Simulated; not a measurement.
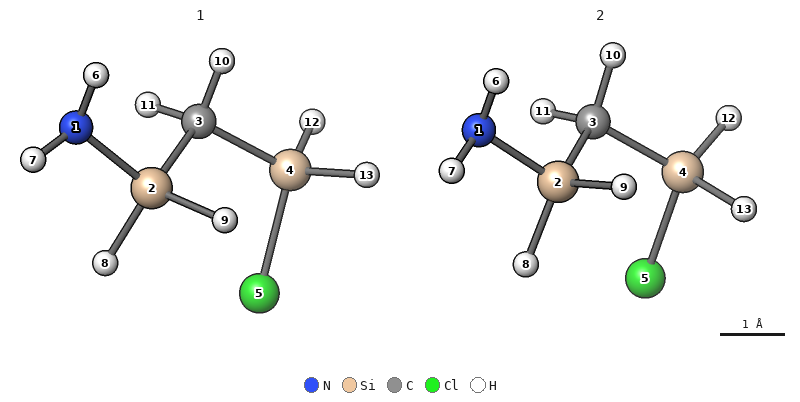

Two geometries of CH8ClNSi2 (coarse preliminary run), drawn at one scale. One is the start of a relaxation, the other its converged end. The picture is a ball-and-stick view, seen from a free direction.

Level of theory: RKS PBE-D4/def2-SVP. (force threshold 0.03 eV/Å; at most 200 steps)

> Which one is relaxed?

Structure 1 is the relaxed one. The start comes from a force field. The energy falls by 0.671 eV in 16 geometry steps. Largest force component: 3.2 eV/Å at the start, 0.022 eV/Å at the end. H13 moves most after the best rigid fit: 0.69 Å. Largest moves by element: H 0.69 Å, Cl 0.56 Å, Si 0.15 Å, N 0.14 Å, C 0.12 Å. Among the contacts that change: Si2–C3 1.812 → 1.896 Å, C3–Si4 1.800 → 1.877 Å, N1–Si2 1.678 → 1.751 Å, Si4–H12 1.440 → 1.503 Å. Bond angles that change, for instance: N1–Si2–H9 102.7° → 116.1°, Si2–N1–H7 108.4° → 116.8°, H6–N1–H7 102.6° → 109.1°. Among other motions, groups turn about C3–Si4 by about 25°. The run took 29 s on 4 threads of Arm Neoverse V1, with other jobs on the host.
